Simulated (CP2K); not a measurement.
# Two attempts at CH3BFO (SMILES CO[B]F)

Wanted: energy and forces of CH3BFO, GFN2-xTB.

The calculation is run with CP2K 2026.2.

1 further run of the same task is left out (set aside as unsound or not needed).

## Step 1: The structure to begin with

The species is CH3BFO (7 atoms), meant as a doublet with charge 0. SMILES: `CO[B]F`. The coordinates come from a GFN2-xTB relaxation. This is one conformer, not always the lowest.

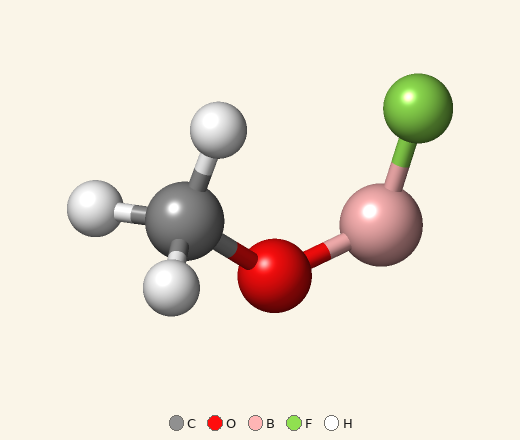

The structure, seen from a chosen angle (carbon grey, oxygen red, boron pink, fluorine green, hydrogen white).

## Step 2: First attempt

calc.inp reads:

```
&GLOBAL
  PROJECT_NAME calc
  RUN_TYPE ENERGY_FORCE
  PRINT_LEVEL MEDIUM
&END GLOBAL

&FORCE_EVAL
  METHOD QUICKSTEP
  &DFT
    CHARGE -2
    MULTIPLICITY 2
    SPIN_POLARIZED T
    &QS
      METHOD XTB
      EPS_DEFAULT 1.0E-10
      &XTB
        GFN_TYPE TBLITE
        &TBLITE
          METHOD GFN2
        &END TBLITE
        CHECK_ATOMIC_CHARGES F
      &END XTB
    &END QS
    &POISSON
      PERIODIC NONE
      POISSON_SOLVER ANALYTIC
    &END POISSON
    # self-consistent field
    &SCF
      SCF_GUESS ATOMIC
      EPS_SCF 1.0E-07
      MAX_SCF 65
      ADDED_MOS 2
      &DIAGONALIZATION
        ALGORITHM STANDARD
      &END DIAGONALIZATION
      &MIXING
        METHOD DIRECT_P_MIXING
        ALPHA 0.4
      &END MIXING
      &SMEAR ON
        METHOD FERMI_DIRAC
        ELECTRONIC_TEMPERATURE [K] 300
      &END SMEAR
    &END SCF
    # extra output
    &PRINT
      &MOMENTS
        PERIODIC F
        REFERENCE COM
        MAX_MOMENT 1
      &END MOMENTS
      &MO ON
        ENERGIES T
        OCCUPATION_NUMBERS T
        NDIGITS 6
        &EACH
          QS_SCF 0
        &END EACH
        ADD_LAST NUMERIC
      &END MO
      &HIRSHFELD OFF
      &END HIRSHFELD
    &END PRINT
  &END DFT
  # atoms, cell and kinds
  &SUBSYS
    &CELL
      ABC 18.8 18.1 18.7
      PERIODIC NONE
    &END CELL
    &COORD
      UNIT bohr
      C     -1.0715692     0.6110240     0.8008848
      O      1.2620914    -0.7428324     1.0057689
      B      2.6955809    -1.5496888    -0.8488839
      F      2.0570047    -1.1492180    -3.2883124
      H     -2.5570262    -0.5582440     1.6177378
      H     -0.8822186     2.3541263     1.8810712
      H     -1.5038440     1.0348329    -1.1682476
    &END COORD
    &TOPOLOGY
      &CENTER_COORDINATES
      &END CENTER_COORDINATES
    &END TOPOLOGY
  &END SUBSYS
  &PRINT
    &FORCES ON
    &END FORCES
  &END PRINT
&END FORCE_EVAL
```

On the command line:

```
$ OMP_NUM_THREADS=1 cp2k.psmp -i calc.inp > calc.out 2>&1
```

What it wrote:

```text
CP2K| version string:                                       CP2K version 2026.2
[...]
 GLOBAL| Method name                                                        CP2K
[...]
 GLOBAL| Run type                                                   ENERGY_FORCE
[...]
                             - Atoms:                                          7
[...]
                             - Spherical basis functions:                     19
[...]
 Number of electrons:                                                         13
[...]
  *** SCF run converged in    19 steps ***
[...]
  Fermi energy:                                                 0.54255931138918
[...]
 TB_DIPOLE| Moment [Debye]          0.08965698      -0.02233596      -0.16760818
 TB_DIPOLE| Derivative [a.u.]       0.00000000       0.00000000       0.00000000
[...]
 ENERGY| Total FORCE_EVAL ( QS ) energy [hartree]            -13.463995417221954
 FORCES| Atomic forces [hartree/bohr]
 FORCES|   Atom     x               y               z               |f|
 FORCES|      1 -3.41554806E-02  2.84073647E-02 -3.32981002E-02   5.55188140E-02
 FORCES|      2 -1.32561443E-02  7.04791441E-03  1.22732581E-01   1.23647421E-01
 FORCES|      3  1.88557161E-01 -1.09752396E-01  4.37811724E-02   2.22522319E-01
 FORCES|      4 -5.69647514E-02  3.48361096E-02 -1.75436108E-01   1.87713519E-01
 FORCES|      5 -5.40744212E-02 -1.26967794E-02  2.29179123E-02   6.00872861E-02
 FORCES|      6 -1.85101605E-02  4.59336930E-02  2.85116653E-02   5.71440746E-02
 FORCES|      7 -1.15962029E-02  6.22409409E-03 -9.20912295E-03   1.60629765E-02
 FORCES| Sum    -7.28583860E-17  4.42354486E-17 -1.31838984E-16
 FORCES| Total atomic force                                       1.56992475E-16
[...]
```

Run time: 0.26 s. Hardware: 1 thread of Arm Neoverse V2, shared host.

## Step 3: Reading the log

The program ended normally, but the settings are unsound, so its numbers aren't properties of the molecule.

Cause: the charge typed isn't that of the species meant. To mend it: charge 0 in place of -2.

## Step 4: Second attempt

calc.inp reads:

```
&GLOBAL
    PROJECT_NAME calc
    RUN_TYPE ENERGY_FORCE
    PRINT_LEVEL MEDIUM
&END GLOBAL

&FORCE_EVAL
    METHOD QS
    &DFT
        MULTIPLICITY 2
        UKS T
        &QS
            METHOD XTB
            EPS_DEFAULT 1.0E-10
            &XTB
                GFN_TYPE TBLITE
                &TBLITE
                    METHOD GFN2
                &END TBLITE
                CHECK_ATOMIC_CHARGES F
            &END XTB
        &END QS
        &POISSON
            PERIODIC NONE
            POISSON_SOLVER ANALYTIC
        &END POISSON
        # self-consistent field
        &SCF
            SCF_GUESS ATOMIC
            EPS_SCF 1.0E-07
            MAX_SCF 73
            ADDED_MOS 2
            &DIAGONALIZATION
                ALGORITHM STANDARD
            &END DIAGONALIZATION
            &MIXING
                METHOD DIRECT_P_MIXING
                ALPHA 0.1
            &END MIXING
            &SMEAR ON
                METHOD FERMI_DIRAC
                ELECTRONIC_TEMPERATURE [K] 300
            &END SMEAR
        &END SCF
        # extra output
        &PRINT
            &MOMENTS
                PERIODIC F
                REFERENCE COM
                MAX_MOMENT 1
            &END MOMENTS
            &MO ON
                ENERGIES T
                OCCUPATION_NUMBERS T
                NDIGITS 6
                &EACH
                    QS_SCF 0
                &END EACH
                ADD_LAST NUMERIC
            &END MO
            &HIRSHFELD OFF
            &END HIRSHFELD
        &END PRINT
    &END DFT
    # atoms, cell and kinds
    &SUBSYS
        # box in angstrom
        &CELL
            ABC 18.8 18.1 18.7
            PERIODIC NONE
        &END CELL
        &COORD
            UNIT bohr
            C     -1.0715692     0.6110240     0.8008848
            O      1.2620914    -0.7428324     1.0057689
            B      2.6955809    -1.5496888    -0.8488839
            F      2.0570047    -1.1492180    -3.2883124
            H     -2.5570262    -0.5582440     1.6177378
            H     -0.8822186     2.3541263     1.8810712
            H     -1.5038440     1.0348329    -1.1682476
        &END COORD
        &TOPOLOGY
            &CENTER_COORDINATES
            &END CENTER_COORDINATES
        &END TOPOLOGY
    &END SUBSYS
    # extra output
    &PRINT
        &FORCES ON
        &END FORCES
    &END PRINT
&END FORCE_EVAL
```

On the command line:

```
$ OMP_NUM_THREADS=1 cp2k.psmp -i calc.inp > calc.out 2>&1
```

What it wrote:

```text
CP2K| version string:                                       CP2K version 2026.2
[...]
 GLOBAL| Method name                                                        CP2K
[...]
 GLOBAL| Run type                                                   ENERGY_FORCE
[...]
                             - Atoms:                                          7
[...]
                             - Spherical basis functions:                     19
[...]
 Number of electrons:                                                         12
[...]
  *** SCF run converged in    17 steps ***
[...]
  Fermi energy:                                                -0.31003559599651
[...]
 TB_DIPOLE| Moment [Debye]         -0.63777489       0.35345941       1.27662899
 TB_DIPOLE| Derivative [a.u.]       0.00000000       0.00000000       0.00000000
[...]
 ENERGY| Total FORCE_EVAL ( QS ) energy [hartree]            -13.703454311760286
 FORCES| Atomic forces [hartree/bohr]
 FORCES|   Atom     x               y               z               |f|
 FORCES|      1  1.61872074E-03 -7.60981756E-04 -1.54957189E-04   1.79537233E-03
 FORCES|      2 -3.15341337E-03  1.77488873E-03  1.57633035E-03   3.94703220E-03
 FORCES|      3  2.76273395E-03 -1.68206786E-03 -4.47345539E-04   3.26529772E-03
 FORCES|      4 -1.04618302E-03  7.18825027E-04 -9.03255219E-04   1.55790832E-03
 FORCES|      5 -1.07993565E-04 -9.95036214E-05  6.61069546E-05   1.61039468E-04
 FORCES|      6 -7.18006247E-06  7.37526513E-05 -3.06263348E-05   8.01809157E-05
 FORCES|      7 -6.66846791E-05 -2.49131701E-05 -1.06253021E-04   1.27895336E-04
 FORCES| Sum     1.01427113E-16 -2.09386545E-17  3.80826013E-18
 FORCES| Total atomic force                                       1.03635850E-16
[...]
```

Wall time 0.26 s (1 thread of Arm Neoverse V2, shared host).

## Step 5: Summary of results

At GFN2-xTB:

```
                                 quantity         value
                             total energy  -13.70345 Eh
dipole moment (from atomic charges alone)        1.47 D
       HOMO energy (highest over α and β)      -8.91 eV
        LUMO energy (lowest over α and β)      -7.96 eV
                 largest force on an atom    0.203 eV/Å
```

What this shows: The dipole comes from point charges on the atoms alone, without atomic dipoles, so it is partial.
